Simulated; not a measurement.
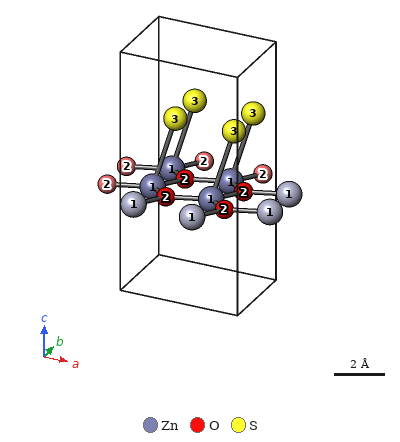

Figure 1. The starting structure (ball-and-stick view of the 2 × 2 repeat of the cell, with the vacuum cut short, seen slightly off an axis; neighbours outside the cell are drawn fainter; atoms are numbered from 1 in the order of the input). An atom can appear more than once, as a periodic image.

## ZnSO: geometry relaxation (part 1 of 2)

System: ZnSO (slab, 3 atoms in the cell).
Method: DFT PBE+D3(BJ), scalar-relativistic, plane waves, PAW, PAW set soft_1, spin-polarised.

The input holds or restrains some coordinates. Forces given for the steps count only the free coordinates. Figures and captions count atoms from 1; the log counts them from 0 in places.

### The input
```yaml
crystal:
  lattice:
    - [3.2718507615, 0.0, 0.0]
    - [-1.6359253808, 2.8335058768, 0.0]
    - [0.0, 0.0, 15.5]
  atoms:
    - { symbol: Zn, position: [0.3333333333, 0.6666666667, 0.2580645161] }
    - { symbol: O, position: [0.6666666667, 0.3333333333, 0.2580645161] }
    - { symbol: S, position: [0.6666666667, 0.8333333333, 0.4432650252], spin: 2.0 }
basis:
  ecutwfc: 420
kpoints:
  mp_grid: { grid: [9, 9, 1] }
hamiltonian:
  xc: pbe
  pseudopotentials: { kind: paw, paw: { folder: soft_1 } }
  dispersion: d3bj
scf:
  occupations: { method: gaussian, width: 0.05 }
output:
  forces: true
  eigenvalues: true
  populations: true
magnetization:
  spin_polarized: true
relax:
  adjacent_minimum: "off"
  f_tol: 0.025
  max_steps: 16
  constraints: [{ sites: [0, 1] }, { sites: [2], fix: xy }]
efield:
  axis: 3
  dipole_correction: true
  ramp_width: 0.04
```

Machine: 1 thread of Arm Neoverse N1, 98 GiB of memory available, shared host.

Command:
```bash
dft run input.yaml --threads 1 --pin off --max-ram 3072MiB --backend cpu --events-out ev --progress --plain --runs-dir out
```

### Output
```
Engine: dft, aarch64-unknown-linux-gnu
Pseudopotentials: kind: paw
Pseudopotential: Zn, paw, valence charge 12, recommended cutoff 420 eV (normal), [file]
Pseudopotential: O, paw, valence charge 6, recommended cutoff 420 eV (normal), [file]
Pseudopotential: S, paw, valence charge 6, recommended cutoff 420 eV (normal), [file]
Functional definition: PBE
  parameter kappa = 0.804
  parameter beta = 0.06672455060314922
  exchange = pbe_x(kappa = kappa, mu = beta*pi^2/3)
  correlation = pbe_c(beta = beta)
Crystal: 3 atoms, lattice volume = 143.698 Å³
Basis set: ecut = 420 eV, 2871 PW (Γ), exchange–correlation on 48×48×216 points (8 copies of the dense FFT grid, shifted against one another)
Bands: 17, of which v1, the nominal top of the filled ones, is band 12 counted from 1 (11 counted from 0)
Symmetry: 2 space group operations
k-points: 25 of 81 (time reversal used)
Non-local potential: Zn, projectors of the file, l = 0: 2, l = 1: 2, l = 2: 3, l = 3: 1
Non-local potential: O, projectors of the file, l = 0: 2, l = 1: 2, l = 2: 1
Non-local potential: S, projectors of the file, l = 0: 2, l = 1: 2, l = 2: 1
PAW form: soft (Blöchl's): semilocal exchange-correlation on the pseudo side does not see the compensation charge
PAW one-centre angular grid: Zn, 590 points (default); XC on 64 Gauss nodes
PAW one-centre angular grid: O, 110 points (default); XC on 64 Gauss nodes
PAW one-centre angular grid: S, 110 points (default); XC on 64 Gauss nodes
Initial density: superposition of atomic densities (neutral atoms: chi_scale 0, normalization atom)
Starting moments: Σ|m| = 2 μB on 1 of 3 sites
Initial wavefunctions: pseudopotential atomic-orbital guess
Functional: x = pbe(κ = 0.804, μ = 0.2195149727645171), c = pbe(β = 0.06672455060314922)
SCF iter   1: F=—  HF=-4788.772614 eV  |F-HF|=—  |Δ(HF+E_count)|=         —  Δρ=3.61e-2 (↑3.61e-2 ↓3.48e-2)  dr2=8.15e0  dr2_m=5.94e-2  M=1.439 μB ∫|m|=1.449 μB  β_m=0.30  ethr=3.10e-3  p=0.000 e·Å  D=6.17e-8 V/Å  ΔV_dip=-0.00 eV  dr2_dipole=2.53e-2  V_vac-E_F(+/−)=6.39/6.39 eV  ⟨swp⟩=7.1  Hψ=5659  notcnv=0
efield: sawtooth ramp at fractional position 0.8307 (placed from the atoms, in the widest stretch of the axis that holds none; the zero of the levels goes with the place), width 0.0400; the density the first Hamiltonian is built on has a dipole p = 0.000 e·Å; the dipole correction subtracts the counter field D = 6.17e-8 V/Å, which shifts the + side's vacuum level by -0.00 eV against the − side's; the planar-averaged density in the ramp window peaks in size at 6.1e-6 e/Å³
preconditioner: auto → LDOS  [metal: Δε(μ)=0.013 eV  Ē_g=11.474 eV  σ=0.050 eV  W_gap=0.14  n_scr=8 (ndim 8)  ℏωp=15.2 eV  f_vac=0.573  D(μ)=2.72/eV (n_scr^D=8)]
spin=Collinear: LDOS preconditioning applied to the charge; magnetization (m = ρ↑ − ρ↓) channel mixes plain (no charge-response kernel on spin).
SCF iter   2: F=—  HF=-4786.940473 eV  |F-HF|=—  |Δ(HF+E_count)|=    1.83e0  Δρ=1.37e-2 (↑1.37e-2 ↓1.09e-2)  dr2=1.13e0  dr2_m=5.17e-2  M=1.349 μB ∫|m|=1.356 μB  β_m=0.30  ethr=3.10e-3  p=-0.073 e·Å  D=-9.18e-2 V/Å  ΔV_dip=1.42 eV  dr2_dipole=6.61e-2  V_vac-E_F(+/−)=6.42/4.99 eV  ⟨swp⟩=3.0  Hψ=2182  notcnv=0  defer=30  κ⁻¹=1.0e0(r=1)
SCF iter   3: F=—  HF=-4786.741556 eV  |F-HF|=—  |Δ(HF+E_count)|=   1.99e-1  Δρ=8.15e-3 (↑8.15e-3 ↓6.54e-3)  dr2=1.91e-1  dr2_m=3.02e-2  M=1.352 μB ∫|m|=1.359 μB  β_m=0.30  ethr=3.10e-3  p=-0.074 e·Å  D=-9.31e-2 V/Å  ΔV_dip=1.44 eV  dr2_dipole=2.99e-2  V_vac-E_F(+/−)=6.35/4.91 eV  ⟨swp⟩=2.2  Hψ=1644  notcnv=0  defer=36  κ⁻¹=1.9e-2(r=2)
SCF iter   4: F=—  HF=-4786.726858 eV  |F-HF|=—  |Δ(HF+E_count)|=   1.47e-2  Δρ=4.54e-3 (↑3.61e-3 ↓4.54e-3)  dr2=3.98e-2  dr2_m=1.98e-2  M=1.356 μB ∫|m|=1.363 μB  β_m=0.30  ethr=7.94e-4  p=-0.042 e·Å  D=-5.28e-2 V/Å  ΔV_dip=0.82 eV  dr2_dipole=1.45e-2  V_vac-E_F(+/−)=6.26/5.44 eV  ⟨swp⟩=4.1  Hψ=1914  notcnv=0  defer=36  κ⁻¹=1.8e-3(r=3)
SCF iter   5: F=—  HF=-4786.735382 eV  |F-HF|=—  |Δ(HF+E_count)|=   8.52e-3  Δρ=3.51e-3 (↑3.51e-3 ↓3.45e-3)  dr2=9.24e-3  dr2_m=1.38e-2  M=1.324 μB ∫|m|=1.332 μB  β_m=0.30  ethr=1.66e-4  p=-0.048 e·Å  D=-6.10e-2 V/Å  ΔV_dip=0.94 eV  dr2_dipole=2.32e-3  V_vac-E_F(+/−)=6.30/5.35 eV  ⟨swp⟩=2.1  Hψ=1211  notcnv=0  defer=29  κ⁻¹=1.0e-4(r=4)
SCF iter   6: F=—  HF=-4786.744302 eV  |F-HF|=—  |Δ(HF+E_count)|=   8.92e-3  Δρ=2.93e-3 (↑2.93e-3 ↓2.84e-3)  dr2=2.55e-3  dr2_m=1.03e-2  M=1.291 μB ∫|m|=1.299 μB  β_m=0.30  ethr=3.85e-5  p=-0.061 e·Å  D=-7.62e-2 V/Å  ΔV_dip=1.18 eV  dr2_dipole=1.06e-4  V_vac-E_F(+/−)=6.35/5.17 eV  ⟨swp⟩=2.3  Hψ=1555  notcnv=0  defer=29  κ⁻¹=3.5e-5(r=5)
SCF iter   7: F=—  HF=-4786.750058 eV  |F-HF|=—  |Δ(HF+E_count)|=   5.76e-3  Δρ=2.98e-3 (↑2.98e-3 ↓2.35e-3)  dr2=1.56e-3  dr2_m=9.11e-3  M=1.237 μB ∫|m|=1.248 μB  β_m=0.30  ethr=1.06e-5  p=-0.057 e·Å  D=-7.23e-2 V/Å  ΔV_dip=1.12 eV  dr2_dipole=2.87e-10  V_vac-E_F(+/−)=6.36/5.24 eV  ⟨swp⟩=2.3  Hψ=1559  notcnv=0  defer=29  κ⁻¹=3.3e-5(r=6)
SCF iter   8: F=—  HF=-4786.755350 eV  |F-HF|=—  |Δ(HF+E_count)|=   5.29e-3  Δρ=2.46e-3 (↑2.46e-3 ↓2.17e-3)  dr2=7.38e-4  dr2_m=6.93e-3  M=1.207 μB ∫|m|=1.218 μB  β_m=0.30  ethr=6.49e-6  p=-0.059 e·Å  D=-7.38e-2 V/Å  ΔV_dip=1.14 eV  dr2_dipole=2.12e-4  V_vac-E_F(+/−)=6.38/5.24 eV  ⟨swp⟩=1.8  Hψ=1188  notcnv=0  defer=29  κ⁻¹=3.6e-6(r=7)
SCF iter   9: F=—  HF=-4786.759117 eV  |F-HF|=—  |Δ(HF+E_count)|=   3.77e-3  Δρ=2.00e-3 (↑2.00e-3 ↓1.70e-3)  dr2=6.24e-4  dr2_m=4.42e-3  M=1.194 μB ∫|m|=1.206 μB  β_m=1.20  ethr=3.07e-6  p=-0.060 e·Å  D=-7.50e-2 V/Å  ΔV_dip=1.16 eV  dr2_dipole=1.44e-4  V_vac-E_F(+/−)=6.40/5.24 eV  ⟨swp⟩=1.9  Hψ=1205  notcnv=0  defer=26
Mixer restart at iter 9: flushing history
spin-set hold released at iteration 9 (site moments contracting): the magnetisation degrees of freedom join the quasi-Newton model from the next iteration; the mixer history was flushed
SCF iter  10: F=—  HF=-4786.768205 eV  |F-HF|=—  |Δ(HF+E_count)|=   9.09e-3  Δρ=2.41e-3 (↑2.41e-3 ↓1.74e-3)  dr2=4.50e-3  dr2_m=4.63e-3  M=1.027 μB ∫|m|=1.042 μB  β_m=0.65  ethr=2.60e-6  p=-0.061 e·Å  D=-7.67e-2 V/Å  ΔV_dip=1.19 eV  dr2_dipole=1.16e-7  V_vac-E_F(+/−)=6.42/5.23 eV  ⟨swp⟩=2.5  Hψ=1625  notcnv=0  defer=26
density mixer auto → msr1: a metal under ldos (density of states about μ 1.28 of a free-electron gas's, 8 screened modes)
SCF iter  11: F=—  HF=-4786.770436 eV  |F-HF|=—  |Δ(HF+E_count)|=   2.23e-3  Δρ=2.34e-3 (↑2.34e-3 ↓1.57e-3)  dr2=4.29e-3  dr2_m=4.64e-3  M=0.970 μB ∫|m|=0.986 μB  β_m=0.82  ethr=2.60e-6  p=-0.064 e·Å  D=-8.00e-2 V/Å  ΔV_dip=1.24 eV  dr2_dipole=2.58e-4  V_vac-E_F(+/−)=6.45/5.21 eV  ⟨swp⟩=2.0  Hψ=1757  notcnv=0  defer=29
SCF iter  12: F=—  HF=-4786.777308 eV  |F-HF|=—  |Δ(HF+E_count)|=   6.87e-3  Δρ=2.59e-3 (↑2.59e-3 ↓1.90e-3)  dr2=1.15e-2  dr2_m=5.27e-3  M=0.837 μB ∫|m|=0.853 μB  β_m=0.58  ethr=2.60e-6  p=-0.065 e·Å  D=-8.23e-2 V/Å  ΔV_dip=1.28 eV  dr2_dipole=9.74e-4  V_vac-E_F(+/−)=6.49/5.21 eV  ⟨swp⟩=2.5  Hψ=1610  notcnv=0  defer=29
SCF iter  13: F=-4786.785188 eV  HF=-4786.784651 eV  |F-HF|=5.37e-4  |Δ(HF+E_count)|=   7.34e-3  Δρ=9.56e-4 (↑8.80e-4 ↓9.56e-4)  dr2=1.03e-3  dr2_m=9.41e-4  M=0.728 μB ∫|m|=0.744 μB  β_m=0.88  ethr=2.60e-6  p=-0.069 e·Å  D=-8.64e-2 V/Å  ΔV_dip=1.34 eV  dr2_dipole=1.64e-4  V_vac-E_F(+/−)=6.61/5.27 eV  ⟨swp⟩=3.0  Hψ=2130  notcnv=0  defer=29
SCF iter  14: F=-4786.773895 eV  HF=-4786.784153 eV  |F-HF|=1.03e-2  |Δ(HF+E_count)|=   4.98e-4  Δρ=1.77e-3 (↑1.77e-3 ↓1.50e-3)  dr2=1.22e-2  dr2_m=2.17e-3  M=0.716 μB ∫|m|=0.728 μB  β_m=0.88  ethr=2.60e-6  p=-0.073 e·Å  D=-9.22e-2 V/Å  ΔV_dip=1.43 eV  dr2_dipole=2.26e-3  V_vac-E_F(+/−)=6.78/5.35 eV  ⟨swp⟩=3.0  Hψ=2183  notcnv=0  defer=26  recentre
SCF iter  15: F=-4786.783709 eV  HF=-4786.785596 eV  |F-HF|=1.89e-3  |Δ(HF+E_count)|=   1.44e-3  Δρ=6.77e-4 (↑6.77e-4 ↓3.71e-4)  dr2=1.82e-3  dr2_m=2.54e-4  M=0.720 μB ∫|m|=0.735 μB  β_m=0.88  ethr=2.60e-6  p=-0.073 e·Å  D=-9.22e-2 V/Å  ΔV_dip=1.43 eV  dr2_dipole=4.39e-4  V_vac-E_F(+/−)=6.72/5.29 eV  ⟨swp⟩=2.5  Hψ=1557  notcnv=0  defer=26  recentre
SCF iter  16: F=-4786.785389 eV  HF=-4786.785596 eV  |F-HF|=2.07e-4  |Δ(HF+E_count)|=   5.25e-7  Δρ=8.42e-4 (↑6.64e-4 ↓8.42e-4)  dr2=1.22e-3  dr2_m=4.42e-4  M=0.733 μB ∫|m|=0.749 μB  β_m=0.79  ethr=2.60e-6  p=-0.072 e·Å  D=-9.10e-2 V/Å  ΔV_dip=1.41 eV  dr2_dipole=9.79e-6  V_vac-E_F(+/−)=6.68/5.27 eV  ⟨swp⟩=2.0  Hψ=1551  notcnv=0  defer=26
SCF iter  17: F=-4786.784712 eV  HF=-4786.785686 eV  |F-HF|=9.74e-4  |Δ(HF+E_count)|=   8.97e-5  Δρ=6.28e-4 (↑6.28e-4 ↓3.75e-4)  dr2=1.16e-3  dr2_m=2.04e-4  M=0.721 μB ∫|m|=0.736 μB  β_m=0.61  ethr=2.60e-6  p=-0.076 e·Å  D=-9.56e-2 V/Å  ΔV_dip=1.48 eV  dr2_dipole=1.36e-4  V_vac-E_F(+/−)=6.77/5.28 eV  ⟨swp⟩=2.5  Hψ=1582  notcnv=0  defer=26
SCF iter  18: F=-4786.785319 eV  HF=-4786.785723 eV  |F-HF|=4.04e-4  |Δ(HF+E_count)|=   3.73e-5  Δρ=4.72e-4 (↑4.72e-4 ↓3.63e-4)  dr2=6.30e-4  dr2_m=1.50e-4  M=0.723 μB ∫|m|=0.737 μB  β_m=0.54  ethr=2.60e-6  p=-0.076 e·Å  D=-9.56e-2 V/Å  ΔV_dip=1.48 eV  dr2_dipole=6.07e-5  V_vac-E_F(+/−)=6.77/5.29 eV  ⟨swp⟩=1.0  Hψ=958  notcnv=0  defer=26
SCF iter  19: F=-4786.785758 eV  HF=-4786.785821 eV  |F-HF|=6.33e-5  |Δ(HF+E_count)|=   9.79e-5  Δρ=1.66e-4 (↑1.66e-4 ↓1.21e-4)  dr2=8.95e-5  dr2_m=1.53e-5  M=0.726 μB ∫|m|=0.740 μB  β_m=0.66  ethr=2.60e-6  p=-0.075 e·Å  D=-9.48e-2 V/Å  ΔV_dip=1.47 eV  dr2_dipole=7.62e-6  V_vac-E_F(+/−)=6.75/5.28 eV  ⟨swp⟩=1.0  Hψ=844  notcnv=0  defer=26
SCF iter  20: F=-4786.785831 eV  HF=-4786.785831 eV  |F-HF|=5.20e-7  |Δ(HF+E_count)|=   1.00e-5  Δρ=2.08e-5 (↑1.67e-5 ↓2.08e-5)  dr2=5.21e-7  dr2_m=3.88e-7  M=0.727 μB ∫|m|=0.741 μB  β_m=0.75  ethr=6.51e-8  p=-0.075 e·Å  D=-9.44e-2 V/Å  ΔV_dip=1.46 eV  dr2_dipole=4.71e-8  V_vac-E_F(+/−)=6.74/5.28 eV  ⟨swp⟩=9.1  Hψ=5231  notcnv=0
SCF iter  21: F=-4786.785832 eV  HF=-4786.785832 eV  |F-HF|=1.28e-7  |Δ(HF+E_count)|=   7.28e-7  Δρ=1.08e-5 (↑6.34e-6 ↓1.08e-5)  dr2=1.03e-7  dr2_m=8.47e-8  M=0.728 μB ∫|m|=0.741 μB  β_m=0.87  ethr=2.17e-9  p=-0.075 e·Å  D=-9.42e-2 V/Å  ΔV_dip=1.46 eV  dr2_dipole=9.15e-9  V_vac-E_F(+/−)=6.74/5.28 eV  ⟨swp⟩=5.3  Hψ=3226  notcnv=0
SCF iter  22: F=-4786.785832 eV  HF=-4786.785832 eV  |F-HF|=3.62e-8  |Δ(HF+E_count)|=   2.94e-7  Δρ=6.34e-6 (↑3.84e-6 ↓6.34e-6)  dr2=3.60e-8  dr2_m=2.94e-8  M=0.728 μB ∫|m|=0.741 μB  ethr=4.30e-10  p=-0.075 e·Å  D=-9.42e-2 V/Å  ΔV_dip=1.46 eV  dr2_dipole=4.45e-9  V_vac-E_F(+/−)=6.74/5.28 eV  ⟨swp⟩=4.9  Hψ=3184  notcnv=0
at 1 of the mixer's solves, the last at iteration 12, it left a direction of its history that read negative out of its fit and stepped the other way along it
SCF 1 converged in 22 iterations: F = -4786.785832 eV  dr2 = 3.60e-8
  greatest PAW one-centre occupation: 0.988 electrons in one spin orbital (limit 2), on the Zn atom at site 0 (counted from 0), in its partial waves of l = 2
relax step   1: F+E_penalty+E_count = -4786.78583187 eV  Δ(F+E_penalty+E_count) = +0.000e0 eV  max|allowed force component| = 3.583e-3 eV/Å  Δτ_max = 0.0000 Å  (22 SCF iters, dr2 threshold 1.56e-5 eV, accepted)
Initial density: handed on by an earlier stage of this run
Starting moments: Σ|m| = 2 μB on 1 of 3 sites; this step starts from the density that it was given
Initial wavefunctions: those handed on with the density
iter 1 solved again at ethr=1.51e-10 eV; its pass at ethr=3.10e-3 eV (dr2=3.63e-8 eV) is discarded
```

Run time: the PBE+D3(BJ) relaxation behind this (3 atoms in its input) took 87 s on one thread of Arm Neoverse N1. The machine was shared with other jobs. The program was a development build.
